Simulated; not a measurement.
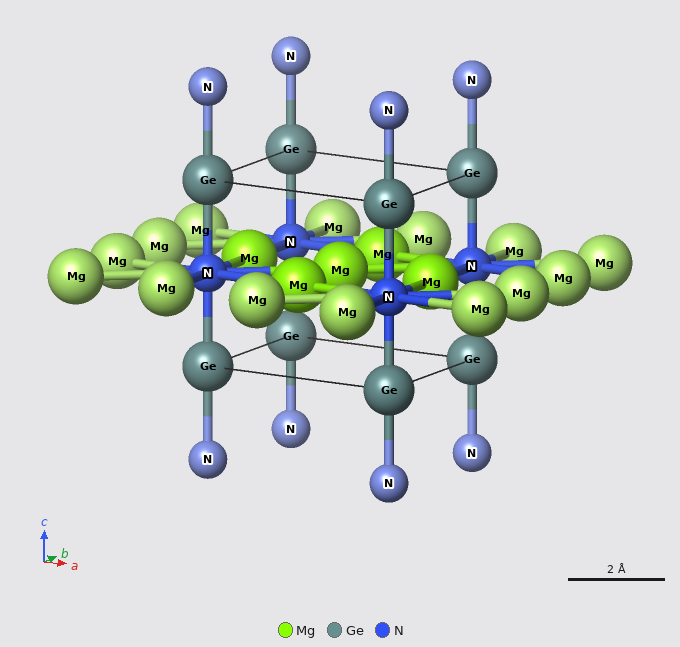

**Figure 1.** The input geometry (ball-and-stick view of the cell of the calculation, seen slightly off an axis; neighbours outside the cell are drawn fainter).

# Single-point calculation of Mg3GeN

System: Mg3GeN (P6/mmm, 5 atoms in the cell).
Method: DFT, PBE, plane waves, PAW, no spin polarisation.

The structure was made by a generator, so it may or may not be a known phase.

## Input
```yaml
crystal:
  lattice:
    - [5.6353235888, 0.0, 0.0]
    - [-2.8176617944, 4.8803333864, 0.0]
    - [0.0, 0.0, 3.9147755533]
  atoms:
    - { symbol: Mg, position: [0.5, 0.0, 0.5] }
    - { symbol: Mg, position: [0.0, 0.5, 0.5] }
    - { symbol: Mg, position: [0.5, 0.5, 0.5] }
    - { symbol: Ge, position: [0.0, 0.0, 0.0] }
    - { symbol: "N", position: [0.0, 0.0, 0.5] }
basis:
  ecutwfc: 420
  xc_grid: 2
kpoints:
  mp_grid: { grid: [12, 12, 10] }
hamiltonian:
  xc: pbe
scf:
  occupations: { method: tetrahedron }
output:
  forces: true
  eigenvalues: true
  stress: true
```

Launch command:
```bash
dft run input.yaml --threads 1 --pin off --max-ram 2560MiB --backend cpu --events-out ev --progress --plain --runs-dir out
```

## Log
```
Warning: output.forces, output.stress, relax.cell or npt_langevin: where a Kohn–Sham band that disperses or a degenerate level is filled in part under the method tetrahedron, the forces or the stress that this run publishes need not agree with its energy (scf.occupations.method in the input reference, under Limitations); prefer a smearing scheme for the forces or the stress
Engine: dft, aarch64-unknown-linux-gnu
Pseudopotentials: kind: paw
Pseudopotential: Mg, paw, valence charge 10, recommended cutoff 420 eV (normal), Mg.paw
Pseudopotential: Ge, paw, valence charge 14, recommended cutoff 420 eV (normal), Ge.paw
Pseudopotential: N, paw, valence charge 5, recommended cutoff 420 eV (normal), N.paw
Functional definition: PBE
  parameter kappa = 0.804
  parameter beta = 0.06672455060314922
  exchange = pbe_x(kappa = kappa, mu = beta*pi^2/3)
  correlation = pbe_c(beta = beta)
Crystal: 5 atoms, lattice volume = 107.665 Å³
Basis set: ecut = 420 eV, 2113 PW (Γ), exchange–correlation on 80×80×54 points (8 copies of the dense FFT grid, shifted against one another)
Bands: 30, of which v1, the nominal top of the filled ones, is band 25 counted from 1 (24 counted from 0)
Symmetry: 24 space group operations
Space group: P6/mmm (ITA 191), of the structure as read, at distance tolerance 4.8e-5 Å
k-points: 114 of 1440
Non-local potential: Mg, projectors of the file, l = 0: 3, l = 1: 2, l = 2: 1
Non-local potential: Ge, projectors of the file, l = 0: 2, l = 1: 2, l = 2: 3, l = 3: 1
Non-local potential: N, projectors of the file, l = 0: 2, l = 1: 2, l = 2: 1
PAW form: soft (Blöchl's): semilocal exchange-correlation on the pseudo side does not see the compensation charge
PAW one-centre angular grid: Mg, 110 points (default); XC on 64 Gauss nodes
PAW one-centre angular grid: Ge, 590 points (default); XC on 64 Gauss nodes
PAW one-centre angular grid: N, 110 points (default); XC on 64 Gauss nodes
Initial density: superposition of atomic densities (neutral atoms: chi_scale 0, normalization atom), corrected by the library's trained network
Initial wavefunctions: pseudopotential atomic-orbital guess
Functional: x = pbe(κ = 0.804, μ = 0.2195149727645171), c = pbe(β = 0.06672455060314922)
SCF iter   1: F=—  HF=-10447.700080 eV  |F-HF|=—  |Δ(HF+E_count)|=         —  Δρ=3.98e-3  dr2=2.84e-2  ethr=1.77e-3  ⟨swp⟩=6.5  Hψ=15068  notcnv=0
preconditioner: auto → Kerker (q_TF=auto, 2.393 Å⁻¹)  [metal: no gap  n_scr=26 (ndim 8)  ℏωp=12.9 eV  f_vac=0.000]
SCF iter   2: F=—  HF=-10447.696953 eV  |F-HF|=—  |Δ(HF+E_count)|=   3.13e-3  Δρ=2.80e-3  dr2=1.40e-2  ethr=5.80e-5  ⟨swp⟩=2.0  Hψ=4812  notcnv=0  defer=88
SCF iter   3: F=—  HF=-10447.695594 eV  |F-HF|=—  |Δ(HF+E_count)|=   1.36e-3  Δρ=1.56e-3  dr2=3.38e-3  ethr=2.86e-5  ⟨swp⟩=2.2  Hψ=4754  notcnv=0  defer=96
SCF iter   4: F=—  HF=-10447.695188 eV  |F-HF|=—  |Δ(HF+E_count)|=   4.06e-4  Δρ=3.38e-4  dr2=9.16e-5  ethr=6.90e-6  ⟨swp⟩=2.0  Hψ=5277  notcnv=0  defer=96
SCF iter   5: F=—  HF=-10447.695223 eV  |F-HF|=—  |Δ(HF+E_count)|=   3.54e-5  Δρ=1.39e-4  dr2=1.94e-5  ethr=1.87e-7  ⟨swp⟩=2.7  Hψ=6779  notcnv=0  defer=96
SCF iter   6: F=—  HF=-10447.695228 eV  |F-HF|=—  |Δ(HF+E_count)|=   4.46e-6  Δρ=6.23e-5  dr2=4.31e-6  ethr=3.95e-8  ⟨swp⟩=3.0  Hψ=6652  notcnv=0  defer=96
SCF iter   7: F=—  HF=-10447.695225 eV  |F-HF|=—  |Δ(HF+E_count)|=   2.41e-6  Δρ=2.97e-5  dr2=9.03e-7  ethr=8.80e-9  ⟨swp⟩=2.0  Hψ=5281  notcnv=0  defer=96
SCF iter   8: F=-10447.695226 eV  HF=-10447.695226 eV  |F-HF|=5.07e-8  |Δ(HF+E_count)|=   5.34e-7  Δρ=6.74e-6  dr2=9.98e-8  ethr=2.04e-10  ⟨swp⟩=4.3  Hψ=14994  notcnv=0
SCF 1 converged in 8 iterations: F = -10447.695226 eV  dr2 = 9.98e-8
  greatest PAW one-centre occupation: 1.000 electrons in one spin orbital (limit 2), on the Mg atom at site 2 (counted from 0), in its partial waves of l = 0
SCF converged after 8 iterations
Stability not checked: this state was not tested for a lower state beside it, because cold or Methfessel-Paxton smearing, or corrected tetrahedra, fill the levels in a way that the test cannot read (fill_not_monotonic; see scf.lower_state_search)
Free energy (F): -10447.695226 eV
Harris-Foulkes:  -10447.695226 eV  (|F-HF|=5.07e-8)
Internal energy: -10447.695184 eV  (E = F + TS)
E sigma→0 (E₀):  -10447.695226 eV
Entropy (-TS):   -0.000042 eV (-0.008 meV/atom)
Fermi energy:    5.754974 eV
--- Per-component energies (eV) ---
  E_band       = -1274.232544
  E_kinetic    = 459.750011
  E_local      = -7930.892834  (includes V_loc(G=0)·N_el)
  E_nonlocal   = 751.540674
  E_hartree    = 3053.413666
  E_xc         = -218.708262
  E_vxc        = -247.945900  (∫ρ·V_xc dr)
  E_paw        = -3022.560962  (= ΣΔE_a)
  E_vpaw       = -413.502475  (= ΣTr[D̂ρ^β])
  E_aug_tail   = 0.000424  (compensation charges beyond the density's cutoff)
  E_ewald      = -3540.237899
  E_smearing   = -0.000042  (= −TS)
  E_closure    = -0.000000  (closes the sum)
  Σ components = -10447.695226   (vs F -10447.695226, Δ=0.00e0)
--- Forces (eV/Å), atoms counted from 1 ---
  atom   1  Mg     0.00000000     0.00000000    -0.00000000
  atom   2  Mg     0.00000000    -0.00000000     0.00000000
  atom   3  Mg     0.00000000    -0.00000000    -0.00000000
  atom   4  Ge     0.00000000     0.00000000     0.00000000
  atom   5  N     -0.00000000     0.00000000     0.00000000
  max |Σ_I F_I| component: 9.97e-29 eV/Å
--- Stress (GPa, compression-positive) ---
       -0.010598       0.000000       0.000000
        0.000000      -0.010598       0.000000
        0.000000       0.000000      -0.110173
  P = ⅓ Tr σ = -0.0438 GPa (-0.438 kbar)
--- Band table (eV; the first three rows and the last of 114) ---
  k-point 0: bands = ["-70.4699", "-70.4617", "-70.4617", "-37.2627", "-37.2627", "-37.2457", "-37.2367", "-37.2367", "-37.2286", "-37.2206", "-37.1431", "-37.1431", "-19.1091", "-19.0412", "-19.0412", "-18.9921", "-18.9921", "-9.4449", "-0.1388", "0.0002", "1.2016", "1.2016", "2.4982", "5.0728", "6.1361", "6.1361", "7.8399", "7.8399", "9.7530", "11.4581"]
  k-point 1: bands = ["-70.4698", "-70.4617", "-70.4617", "-37.2627", "-37.2627", "-37.2459", "-37.2368", "-37.2368", "-37.2286", "-37.2206", "-37.1431", "-37.1431", "-19.1050", "-19.0412", "-19.0412", "-18.9927", "-18.9927", "-9.4096", "-1.2024", "0.7753", "1.2779", "1.2779", "3.0185", "5.1455", "6.2323", "6.2323", "7.6127", "7.6127", "8.8071", "11.6271"]
  k-point 2: bands = ["-70.4698", "-70.4617", "-70.4617", "-37.2627", "-37.2627", "-37.2462", "-37.2371", "-37.2371", "-37.2286", "-37.2206", "-37.1431", "-37.1431", "-19.0941", "-19.0411", "-19.0411", "-18.9942", "-18.9942", "-9.3112", "-2.3023", "1.2910", "1.4980", "1.4980", "4.2463", "5.3560", "6.5201", "6.5201", "6.9964", "6.9964", "7.5449", "11.1716"]
  k-point 113: bands = ["-70.4657", "-70.4657", "-70.4617", "-37.2589", "-37.2455", "-37.2455", "-37.2424", "-37.2424", "-37.2378", "-37.1820", "-37.1820", "-37.1469", "-19.0654", "-19.0409", "-19.0409", "-18.9982", "-18.9982", "-8.9760", "-3.9431", "1.6368", "1.6368", "3.7361", "3.7361", "5.0491", "5.0491", "6.7710", "6.8745", "8.5764", "8.5764", "10.2121"]
```

## Results in brief

| quantity | value |
| --- | --- |
| outcome | converged |
| space group (tolerance 0.01 Å) | P6/mmm (191) |
| electrons treated | 49 |
| free energy | −10447.6952 eV |
| Fermi energy | 5.755 eV |
| gap on the k-point mesh | none (metallic) |
| pressure | −0.04 GPa |
| largest force (length of the vector) | under 0.001 eV/Å |
| hardware | 1 thread of Arm Neoverse V2, 112 GiB of memory available, shared host |
| wall time | 19 s |
| peak memory | 0.52 GiB |

## Notes

Settings chosen away from the usual ones: scf.occupations.width removed; scf.occupations.method set to tetrahedron (from gaussian); basis.xc_grid set to 2. The program warns: forces and stress from tetrahedron occupations may miss the slope of the energy. The cell holds an odd number of electrons but the run has no spin polarisation, so it comes out as a metal.
